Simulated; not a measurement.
C₂H₅AlO: geometry relaxation

C₂H₅AlO, computed with wB97X-V/def2-SVP, RKS.

The geometry comes from this level: PBE0-D4/def2-TZVP.

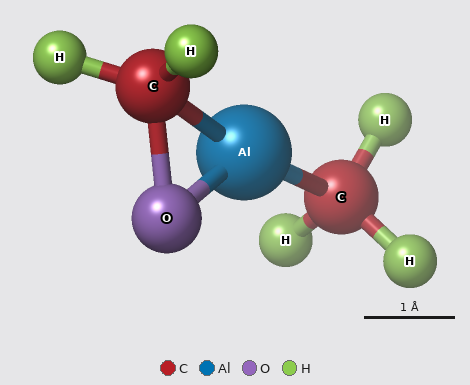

Figure 1. The structure as given in the input (ball-and-stick view, seen at a tilt). Sticks mark near contacts. Bond lengths as drawn: Al–C 1.88 to 1.93 Å, Al–O 1.71 Å, C–H 1.09 Å and C–O 1.49 Å.

Key numbers

- outcome: converged
- total energy: −396.564067 hartree
- basis functions: 85
- largest force: 0.007 eV/Å
- SCF solution under orbital rotations: stable
- dipole moment: 3.39 D
- hardware: 1 thread of Arm Neoverse V1, 112 GiB of memory available, shared host
- wall time: 75 s
- peak memory: 0.23 GiB

The input
```yaml
crystal:
  periodic: [false, false, false]
  atoms:
    - {symbol: C, position_ang: [-0.670900, 1.320200, -1.081500]}
    - {symbol: Al, position_ang: [0.051300, -0.076700, 0.044200]}
    - {symbol: C, position_ang: [0.678700, -1.280200, 1.349300]}
    - {symbol: O, position_ang: [0.789300, -1.609500, -0.097900]}
    - {symbol: H, position_ang: [0.039700, 1.575000, -1.872100]}
    - {symbol: H, position_ang: [-0.900200, 2.226000, -0.517500]}
    - {symbol: H, position_ang: [-1.591200, 0.976800, -1.562100]}
    - {symbol: H, position_ang: [0.038500, -1.980500, 1.887700]}
    - {symbol: H, position_ang: [1.653200, -1.197400, 1.832800]}
basis:
  gaussian:
    orbitals: def2-SVP
magnetization:
  spin_polarized: false
  initial_magnetization: 0
hamiltonian:
  xc: {name: wB97X-V}
relax: {}
```

Run as:
```bash
dft run run.yaml --threads 1 --pin off --max-ram 3480MiB --events-out events.jsonl --progress --plain --runs-dir runs
```

Output
```
The last accepted step is kept in runs//last_step.txt (removed where the run ends without a failure and the disk answers)
Functional definition: wB97X-V
  name "wB97X-V"
  parameter omega = 0.3/bohr
  parameter cx = 0.167
  parameter cx1 = 0.603
  parameter cx2 = 1.194
  parameter css0 = 0.556
  parameter css1 = -0.257
  parameter cos0 = 1.219
  parameter cos1 = -1.850
  parameter b = 6.0
  parameter c = 0.01
  exchange = spin_sum(e_x_unif_sr(omega)*poly(b97_u_x, 1 - cx, cx1, cx2)) + cx*exact_x_sr(omega) + exact_x_lr(omega)
  correlation = spin_sum(e_c_pw_same_spin*poly(b97_u_same, css0, css1))
      + integral(e_c_pw_opposite_spin*poly(b97_u_opposite, cos0, cos1)) + vv10(b, c)
904 factors; integrals over basis functions are off by at most 3.2e-4 eV
293 factors; integrals over basis functions are off by at most 4.0e-7 eV
mean field evaluation 1: about -10785.0171 eV, gradient 5.2e1 eV
mean field evaluation 2: about -10783.5813 eV, gradient 6.3e1 eV
mean field evaluation 4: about -10791.0152 eV, gradient 2.1e0 eV
mean field evaluation 8: about -10791.0427 eV, gradient 1.5e-1 eV
mean field evaluation 16: about -10791.0428 eV, gradient 5.3e-5 eV
mean field -10791.04284094 eV, -396.5635099730 hartree, gradient 5.3e-5 eV, S^2 0.000000; 0 other end points of the search recorded, 0 dependent functions left out
the calculation of the forces begins
reference -10791.04283905 eV, -396.5635099036 hartree; 19, 19 occupied and 66, 66 virtual orbitals, 904 factors
relax step   1: F+E_penalty+E_count = -10791.04284094 eV  Δ(F+E_penalty+E_count) = +0.000e0 eV  max|allowed force component| = 3.418e-1 eV/Å  Δτ_max = 0.0000 Å  (27 SCF iters, accepted)
these checks for a lower state are left out or cut short: starts, cluster_reference, orbital_swaps, neighbouring_geometries, increment
904 factors; integrals over basis functions are off by at most 3.3e-4 eV
293 factors; integrals over basis functions are off by at most 4.0e-7 eV
mean field -10791.05570870 eV, -396.5639828543 hartree, gradient 5.1e-5 eV, S^2 0.000000; 0 other end points of the search recorded, 0 dependent functions left out
the calculation of the forces begins
reference -10791.05570681 eV, -396.5639827849 hartree; 19, 19 occupied and 66, 66 virtual orbitals, 904 factors
relax step   2: F+E_penalty+E_count = -10791.05570870 eV  Δ(F+E_penalty+E_count) = -1.287e-2 eV  max|allowed force component| = 1.756e-1 eV/Å  Δτ_max = 0.0125 Å  (30 SCF iters, accepted)
these checks for a lower state are left out or cut short: starts, cluster_reference, orbital_swaps, neighbouring_geometries, increment
904 factors; integrals over basis functions are off by at most 3.3e-4 eV
293 factors; integrals over basis functions are off by at most 4.1e-7 eV
mean field -10791.05778604 eV, -396.5640591951 hartree, gradient 5.1e-5 eV, S^2 0.000000; 0 other end points of the search recorded, 0 dependent functions left out
the calculation of the forces begins
reference -10791.05778415 eV, -396.5640591257 hartree; 19, 19 occupied and 66, 66 virtual orbitals, 904 factors
relax step   3: F+E_penalty+E_count = -10791.05778604 eV  Δ(F+E_penalty+E_count) = -2.077e-3 eV  max|allowed force component| = 1.913e-2 eV/Å  Δτ_max = 0.0134 Å  (29 SCF iters, accepted)
these checks for a lower state are left out or cut short: starts, cluster_reference, orbital_swaps, neighbouring_geometries, increment
904 factors; integrals over basis functions are off by at most 3.3e-4 eV
293 factors; integrals over basis functions are off by at most 4.1e-7 eV
mean field evaluation 32: about -10791.0579 eV, gradient 4.9e-5 eV
mean field -10791.05787288 eV, -396.5640623865 hartree, gradient 4.9e-5 eV, S^2 0.000000; 0 other end points of the search recorded, 0 dependent functions left out
the calculation of the forces begins
reference -10791.05787099 eV, -396.5640623171 hartree; 19, 19 occupied and 66, 66 virtual orbitals, 904 factors
relax step   4: F+E_penalty+E_count = -10791.05787288 eV  Δ(F+E_penalty+E_count) = -8.684e-5 eV  max|allowed force component| = 5.488e-2 eV/Å  Δτ_max = 0.0176 Å  (30 SCF iters, accepted)
these checks for a lower state are left out or cut short: starts, cluster_reference, orbital_swaps, neighbouring_geometries, increment
904 factors; integrals over basis functions are off by at most 3.3e-4 eV
293 factors; integrals over basis functions are off by at most 4.1e-7 eV
mean field -10791.05798528 eV, -396.5640665172 hartree, gradient 2.5e-5 eV, S^2 0.000000; 0 other end points of the search recorded, 0 dependent functions left out
the calculation of the forces begins
reference -10791.05798339 eV, -396.5640664478 hartree; 19, 19 occupied and 66, 66 virtual orbitals, 904 factors
relax step   5: F+E_penalty+E_count = -10791.05798528 eV  Δ(F+E_penalty+E_count) = -1.124e-4 eV  max|allowed force component| = 1.001e-2 eV/Å  Δτ_max = 0.0046 Å  (24 SCF iters, accepted)
these checks for a lower state are left out or cut short: starts, cluster_reference, orbital_swaps, neighbouring_geometries, increment
904 factors; integrals over basis functions are off by at most 3.3e-4 eV
293 factors; integrals over basis functions are off by at most 4.1e-7 eV
mean field -10791.05799767 eV, -396.5640669725 hartree, gradient 2.2e-5 eV, S^2 0.000000; 0 other end points of the search recorded, 0 dependent functions left out
the calculation of the forces begins
reference -10791.05799578 eV, -396.5640669031 hartree; 19, 19 occupied and 66, 66 virtual orbitals, 904 factors
relax step   6: F+E_penalty+E_count = -10791.05799767 eV  Δ(F+E_penalty+E_count) = -1.239e-5 eV  max|allowed force component| = 6.565e-3 eV/Å  Δτ_max = 0.0024 Å  (25 SCF iters, accepted)
```

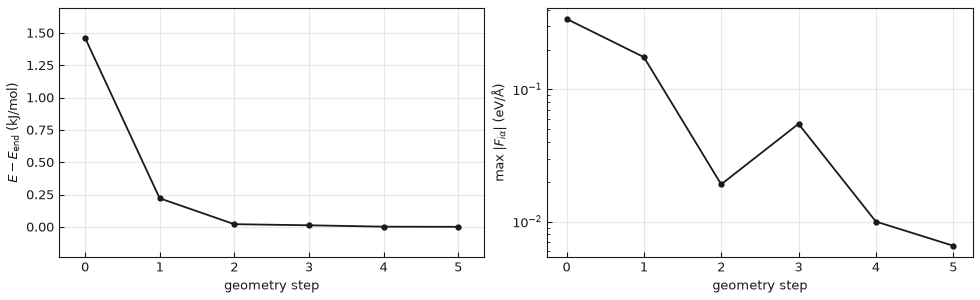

Figure 2. Progress of the relaxation, step by step (the first geometry is step 0 here and step 1 in the log).

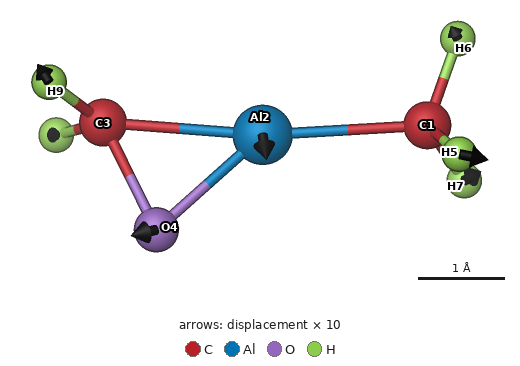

Figure 3. The starting structure with the displacements as black arrows, magnified 10 times (ball-and-stick view, seen at a tilt). The two geometries are laid on each other by the best rigid fit. The largest moves after the best rigid fit, 0.035 Å, are those of O4 and H5. Largest moves by element: H 0.035 Å, O 0.035 Å, Al 0.034 Å, C 0.007 Å. Distances before and after: Al2–O4 1.707 → 1.718 Å, Al2–C3 1.883 → 1.894 Å, C1–H5 1.093 → 1.103 Å. Among the angles that change: C1–Al2–O4 139.6° → 141.8°. Over 5 geometry steps the energy falls by 1.46 kJ/mol. The largest force component goes from 0.34 to 0.0066 eV/Å. (Atoms are counted from 1 in the order of the input.)

```
904 factors; integrals over basis functions are off by at most 3.3e-4 eV
293 factors; integrals over basis functions are off by at most 4.1e-7 eV
mean field -10791.05799767 eV, -396.5640669725 hartree, gradient 2.2e-5 eV, S^2 0.000000; 1 other end points of the search recorded, 0 dependent functions left out
the calculation of the forces begins
reference -10791.05799578 eV, -396.5640669031 hartree; 19, 19 occupied and 66, 66 virtual orbitals, 904 factors
Total energy: -10791.05799578 eV, -396.5640669031 hartree
Atom 0 at    -0.672306     1.323529    -1.087570 Å, force     0.003000    -0.003379    -0.000226 eV/Å
Atom 1 at     0.061162    -0.090767     0.015160 Å, force    -0.001012    -0.000075     0.000644 eV/Å
Atom 2 at     0.678029    -1.283739     1.350458 Å, force    -0.003257     0.006565     0.000541 eV/Å
Atom 3 at     0.815069    -1.631449    -0.089297 Å, force     0.001921    -0.001258     0.001388 eV/Å
Atom 4 at     0.025221     1.593529    -1.898427 Å, force    -0.000874    -0.000638     0.000207 eV/Å
Atom 5 at    -0.889627     2.232469    -0.503870 Å, force    -0.000037     0.001276     0.000917 eV/Å
Atom 6 at    -1.613204     0.994168    -1.561245 Å, force    -0.000703     0.000645     0.000612 eV/Å
Atom 7 at     0.031856    -1.990189     1.897983 Å, force     0.000427    -0.001928    -0.002215 eV/Å
Atom 8 at     1.652200    -1.193852     1.859709 Å, force     0.000536    -0.001207    -0.001869 eV/Å
Dipole moment:    -0.311387     0.629472    -0.078113 e Å
```

Trajectory as extended XYZ (Å, eV, eV/Å), 6 frames, from step=1 to step=6
```
9
Properties=species:S:1:pos:R:3:forces:R:3 step=1 energy=-10791.04284
C    -0.6709    1.3202   -1.0815    0.1220  -0.2228   0.2556
Al    0.0513   -0.0767    0.0442   -0.1565   0.3159  -0.1774
C     0.6787   -1.2802    1.3493   -0.0659   0.1154  -0.2778
O     0.7893   -1.6095   -0.0979    0.1281  -0.2621   0.0212
H     0.0397    1.5750   -1.8721    0.2108   0.0879  -0.2565
H    -0.9002    2.2260   -0.5175   -0.0862   0.3142   0.1617
H    -1.5912    0.9768   -1.5621   -0.2892  -0.0932  -0.1615
H     0.0385   -1.9805    1.8877   -0.2049  -0.2610   0.2270
H     1.6532   -1.1974    1.8328    0.3418   0.0057   0.2077
9
Properties=species:S:1:pos:R:3:forces:R:3 step=2 energy=-10791.05571
C    -0.6726    1.3239   -1.0830    0.0363  -0.0620   0.0842
Al    0.0541   -0.0810    0.0346   -0.0869   0.1756  -0.0788
C     0.6800   -1.2833    1.3510   -0.0149   0.0224  -0.0886
O     0.7956   -1.6189   -0.0942    0.0720  -0.1446   0.0217
H     0.0389    1.5830   -1.8817    0.0470   0.0305  -0.0730
H    -0.9031    2.2369   -0.5161   -0.0190   0.0737   0.0413
H    -1.6003    0.9816   -1.5670   -0.0763  -0.0174  -0.0471
H     0.0362   -1.9883    1.8963   -0.0447  -0.0711   0.0725
H     1.6597   -1.2001    1.8431    0.0866  -0.0070   0.0678
9
Properties=species:S:1:pos:R:3:forces:R:3 step=3 energy=-10791.05779
C    -0.6731    1.3251   -1.0855    0.0007   0.0010  -0.0085
Al    0.0570   -0.0853    0.0248   -0.0103   0.0191  -0.0123
C     0.6802   -1.2848    1.3515    0.0005  -0.0023  -0.0137
O     0.8033   -1.6281   -0.0908    0.0108  -0.0184   0.0187
H     0.0334    1.5916   -1.8904   -0.0096   0.0003   0.0080
H    -0.9007    2.2379   -0.5115    0.0035  -0.0079   0.0024
H    -1.6068    0.9885   -1.5689    0.0070   0.0046   0.0057
H     0.0355   -1.9908    1.9016    0.0057   0.0051  -0.0003
H     1.6596   -1.2005    1.8520   -0.0083  -0.0014  -0.0001
9
Properties=species:S:1:pos:R:3:forces:R:3 step=4 energy=-10791.05787
C    -0.6712    1.3216   -1.0867   -0.0190   0.0411  -0.0044
Al    0.0617   -0.0930    0.0120    0.0026  -0.0063  -0.0022
C     0.6778   -1.2821    1.3482    0.0073  -0.0110   0.0549
O     0.8131   -1.6354   -0.0894   -0.0014   0.0028  -0.0173
H     0.0265    1.5966   -1.8954    0.0031  -0.0009  -0.0069
H    -0.8911    2.2288   -0.4999    0.0059  -0.0176  -0.0081
H    -1.6114    0.9935   -1.5627   -0.0008  -0.0019  -0.0026
H     0.0307   -1.9849    1.8998    0.0059  -0.0012  -0.0076
H     1.6523   -1.1913    1.8570   -0.0037  -0.0049  -0.0057
9
Properties=species:S:1:pos:R:3:forces:R:3 step=5 energy=-10791.05798
C    -0.6722    1.3233   -1.0877    0.0004   0.0035  -0.0020
Al    0.0612   -0.0905    0.0152    0.0005  -0.0078  -0.0018
C     0.6781   -1.2830    1.3505    0.0030  -0.0057   0.0100
O     0.8130   -1.6325   -0.0887   -0.0009   0.0058  -0.0092
H     0.0261    1.5952   -1.8973   -0.0001  -0.0012   0.0008
H    -0.8913    2.2314   -0.5033    0.0000   0.0008  -0.0004
H    -1.6121    0.9937   -1.5632    0.0000  -0.0006   0.0019
H     0.0324   -1.9891    1.8991   -0.0022   0.0024   0.0005
H     1.6533   -1.1949    1.8581   -0.0006   0.0028   0.0004
9
Properties=species:S:1:pos:R:3:forces:R:3 step=6 energy=-10791.05800
C    -0.6723    1.3235   -1.0876    0.0030  -0.0034  -0.0002
Al    0.0612   -0.0908    0.0152   -0.0010  -0.0001   0.0006
C     0.6780   -1.2837    1.3505   -0.0033   0.0066   0.0005
O     0.8151   -1.6314   -0.0893    0.0019  -0.0013   0.0014
H     0.0252    1.5935   -1.8984   -0.0009  -0.0006   0.0002
H    -0.8896    2.2325   -0.5039    0.0000   0.0013   0.0009
H    -1.6132    0.9942   -1.5612   -0.0007   0.0006   0.0006
H     0.0319   -1.9902    1.8980    0.0004  -0.0019  -0.0022
H     1.6522   -1.1939    1.8597    0.0005  -0.0012  -0.0019
```
